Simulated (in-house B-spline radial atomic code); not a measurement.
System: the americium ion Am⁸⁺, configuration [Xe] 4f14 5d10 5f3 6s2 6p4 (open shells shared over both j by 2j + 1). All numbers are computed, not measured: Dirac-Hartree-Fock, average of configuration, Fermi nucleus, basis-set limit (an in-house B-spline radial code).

Wanted: the radial probability densities P² (large components) of 5f7/2, 6p1/2 and 6p3/2.

5f7/2: outer maximum at 0.908 bohr, ⟨r⟩ = 1.07 bohr, 1 node, eigenvalue −118.0 eV; 6p1/2: outer maximum at 1.31 bohr, ⟨r⟩ = 1.39 bohr, 4 nodes, eigenvalue −138.4 eV; 6p3/2: outer maximum at 1.45 bohr, ⟨r⟩ = 1.54 bohr, 4 nodes, eigenvalue −122.5 eV.

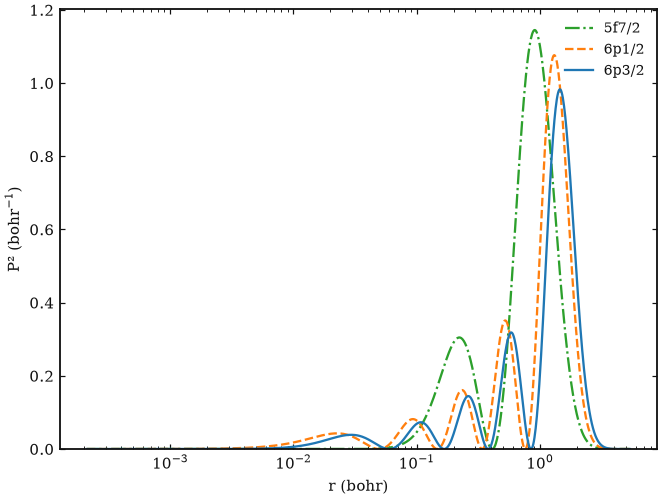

Timing: a run of the calculation behind this took 2 s of wall time on one thread (processor not recorded).
